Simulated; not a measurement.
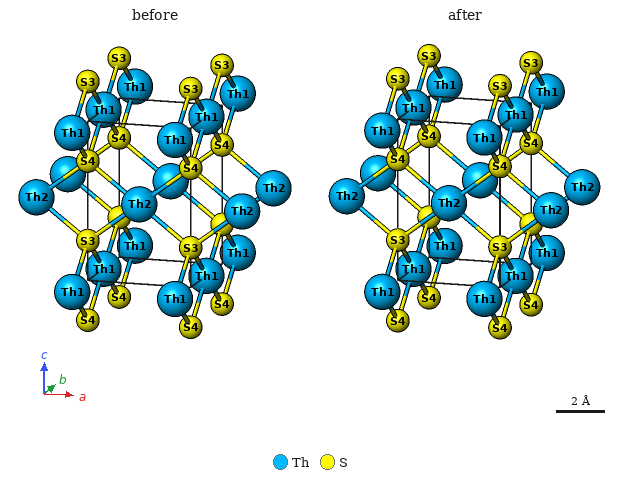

The structure of solid ThS (built on the PtS type) (coarse preliminary run) before (left) and after (right) a relaxation, at one scale.

Style: ball-and-stick. Shown: the cell of the calculation, slightly off an axis.

Case: volume 34.142 Å^3/atom.

These are results of DFT PBEsol, scalar-relativistic, plane waves, PAW, not measurements.

Input
```yaml
crystal:
  lattice:
    - [4.4801351021, 0.0, 0.0]
    - [0.0, 4.4801351021, 0.0]
    - [0.0, 0.0, 6.8039464483]
  atoms:
    - { symbol: Th, position: [0.0, 0.5, 0.0] }
    - { symbol: Th, position: [0.5, 0.0, 0.5] }
    - { symbol: S, position: [0.0, 0.0, 0.25] }
    - { symbol: S, position: [0.0, 0.0, 0.75] }
basis:
  ecutwfc: 420
  ecutrho_ratio: 4
kpoints:
  mp_grid: { grid: [4, 4, 4] }
hamiltonian:
  xc: pbesol
scf:
  occupations: { method: gaussian, width: 0.05 }
output:
  forces: true
  stress: true
  eigenvalues: true
relax:
  f_tol: 0.04
  max_steps: 40
  cell: { stress_tol: 0.4, fix: [volume] }
```

Run as
```bash
dft run input.yaml --threads 4 --pin off --max-ram 4096MiB --backend cpu --events-out ev --progress --plain --runs-dir out
```

### Summarise the run.

The energy falls by 3.3 meV per cell of the calculation in 1 accepted move (2 points after the start). All forces vanish by symmetry, so only the cell relaxes. Pressure: −5.74 GPa at the start and −5.86 GPa at the end. At 1 point the geometry stayed and the basis and grid were re-selected for the new cell (energy shift of less than 0.05 meV per cell of the calculation at most each time). The atoms keep their places relative to the cell (all moves are under 0.005 Å). The drawn cell changes at constant volume: a = b 4.480 → 4.450 Å (−0.7 %), c 6.804 → 6.898 Å (+1.4 %). The space group stays P4_2/mmc (No. 131). The run took about 12 core-seconds on a shared host.
